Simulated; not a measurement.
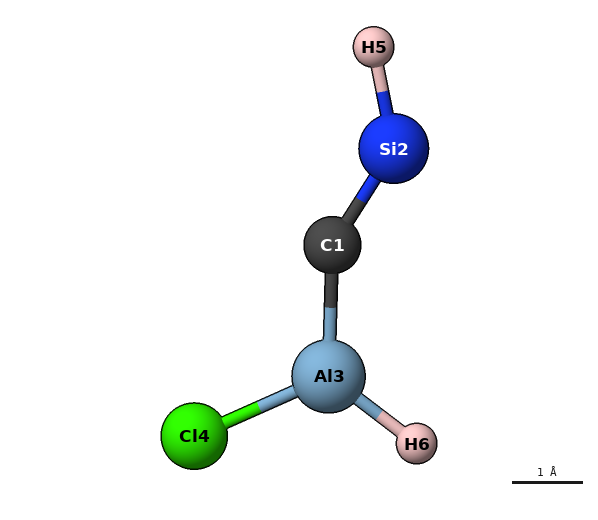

Orthographic view with a scale bar. The geometry was computed by an optimisation with PBE-D4/def2-SVP. No frequency run is at hand to confirm it as a minimum.

Write Cartesian coordinates in Å in the frame of the picture: x to the right, y up, z towards the viewer, origin at the mean of the atomic positions.

```xyz
6
CH2AlClSi
C   -0.11   0.54   0.08
Si   0.77   1.92   0.38
Al  -0.16  -1.34  -0.24
Cl  -2.08  -2.20  -0.52
H    0.48   3.38   0.61
H    1.10  -2.30  -0.32
```

The calculation behind this (6 atoms in its input) took 25 s of wall time on 2 threads of Arm Neoverse V2. The host was shared, so the time is rough. The program was a development build.
